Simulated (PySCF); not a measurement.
## C$_{2}$HClF$_{3}$N: core-level calculation

- system: C$_{2}$HClF$_{3}$N
- method: delta-SCF UKS SCAN, pcX-2 on the ionised atom, pcseg-1 elsewhere, spin-free X2C (PySCF 2.14.0)

Figures and captions count atoms from 1; the log counts them from 0 in places.

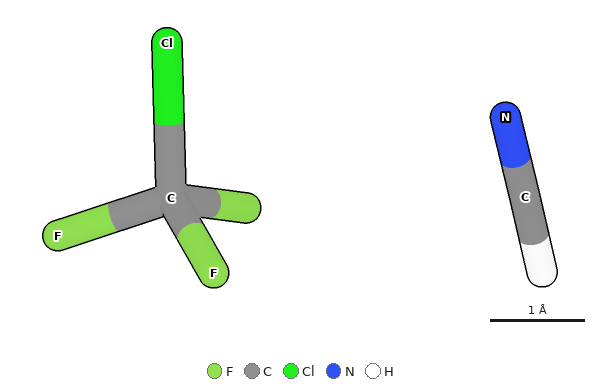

The structure as given in the input (stick view, seen at a tilt). Bond lengths as drawn: C–Cl 1.75 Å, C–F 1.32 to 1.33 Å, C–H 1.08 Å and C–N 1.15 Å.

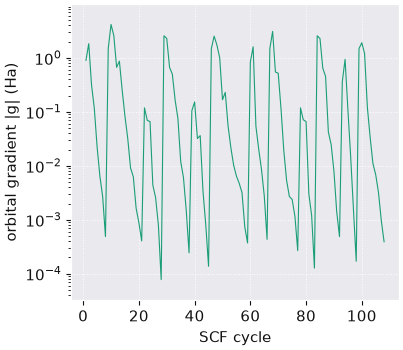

Convergence of the self-consistent field: orbital gradient |g| against the SCF cycle. All cycles printed in the log are drawn one after another.

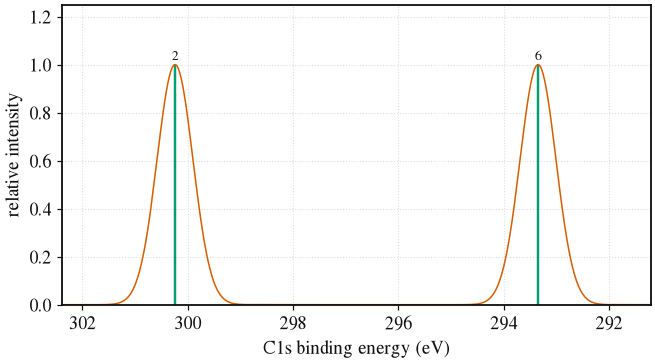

C1s binding energies by ΔSCF of the atoms computed, labelled by atom number, with a Gaussian envelope of 0.8 eV full width. They run from 293.35 eV (atom 6) to 300.24 eV (atom 2).

These pictures come from the run below.

**Input**
```
{"job": {"kind": "xps", "holes": 3}, "charge": 0, "multiplicity": 1, "parts": [{"atoms": "0-4", "charge": 0, "multiplicity": 1}, {"atoms": "5-7", "charge": 0, "multiplicity": 1}]}
F     -0.648596     0.054666    -1.206177
C     -0.122567    -0.120683    -0.006095
F      0.313418     1.044286     0.440159
F     -1.073163    -0.556992     0.809525
Cl     1.192437    -1.280225    -0.080361
C      0.169728    -0.015436     3.769760
N      1.238600    -0.381764     3.540690
H     -0.831131     0.328313     3.975398
```

The first line tells a small driver script what to run in PySCF; the rest is the geometry in Å.

Launched with:
```bash
OMP_NUM_THREADS=1 python <driver script> task.json out
```

**Output**
```
ground state, core basis on atom 1 (C), 138 functions
  cycle   1  E = -892.52962606  |g| = 9.04e-01
  cycle   2  E = -892.04667164  |g| = 1.84e+00
  cycle   3  E = -892.65855958  |g| = 3.16e-01
  cycle   4  E = -892.67824151  |g| = 1.16e-01
  cycle   5  E = -892.68108317  |g| = 2.24e-02
  cycle   6  E = -892.68118856  |g| = 6.42e-03
  cycle   7  E = -892.68119740  |g| = 2.67e-03
  cycle   8  E = -892.68119617  |g| = 4.88e-04
  E(ground) = -892.67850006 Eh
hole in C 1s of atom 1
  cycle   1  E = -881.11513263  |g| = 1.50e+00
  cycle   2  E = -865.38288330  |g| = 4.18e+00
[... 88 cycles left out ...]
  cycle   1  E = -82.12597652  |g| = 1.49e+00
  cycle   2  E = -81.17699469  |g| = 1.92e+00
  cycle   3  E = -82.02356606  |g| = 1.21e+00
  cycle   4  E = -82.63519563  |g| = 1.22e-01
  cycle   5  E = -82.64150100  |g| = 3.38e-02
  cycle   6  E = -82.64230914  |g| = 1.10e-02
  cycle   7  E = -82.64257704  |g| = 6.83e-03
  cycle   8  E = -82.64278975  |g| = 3.17e-03
  cycle   9  E = -82.64283340  |g| = 9.67e-04
  cycle  10  E = -82.64283513  |g| = 3.91e-04
  E(ion) = -82.64465967 Eh   <S^2> = 0.8432   hole on atom = 1.000   binding energy = 293.451 eV
```

**Key numbers**

- outcome: converged
- hardware: 1 CPU thread, shared host
- wall time: 27 s
- peak memory: 0.47 GiB

Hardware: one thread of Intel Xeon Platinum 8259CL. The machine was shared with other jobs.
